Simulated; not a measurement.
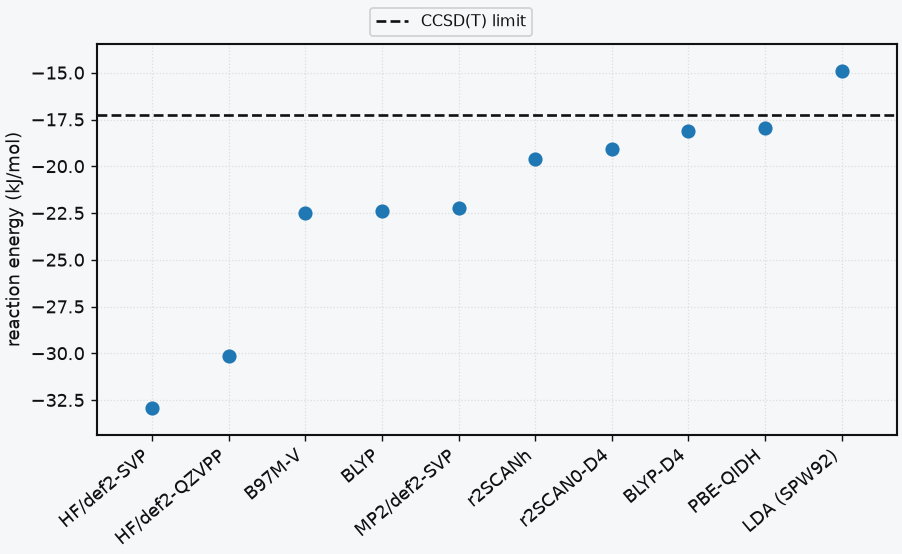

Electronic reaction energy of GeH₃S₃Cl ([SH][Ge]([SH])([SH])[Cl]) + HCl (Cl) → GeH₂S₂Cl₂ ([SH][Ge]([SH])([Cl])[Cl]) + H₂S (S) (SMILES in brackets) at several levels (functionals in def2-TZVPP unless a basis is named), isolated molecules at PBE0-D4 triple-zeta geometries, minima by their frequencies, no zero-point or thermal terms. The line is frozen-core CCSD(T) at the basis limit (MP2 extrapolated from triple and quadruple zeta, plus CCSD(T) less MP2 in a smaller set). PBE-QIDH holds a correlation term that converges slowly with the basis, so part of the distance to the limit is basis error. No dispersion term is added to BLYP, r2SCANh and PBE-QIDH. The distance of HF/def2-SVP and MP2/def2-SVP to the limit includes basis error.

**Which level comes closest to the line (CCSD(T) limit), and which misses most?**

Closest PBE-QIDH (−18.0 kJ/mol), against −17.3 kJ/mol; farthest HF/def2-SVP (−32.9 kJ/mol).

**What range do the values span, the line included?**

From −32.9 kJ/mol (HF/def2-SVP) to −14.9 kJ/mol (LDA (SPW92)).

Note: no scalar relativity up to krypton; outer-core shells are correlated without core-valence functions, which makes the correlated values less sure.
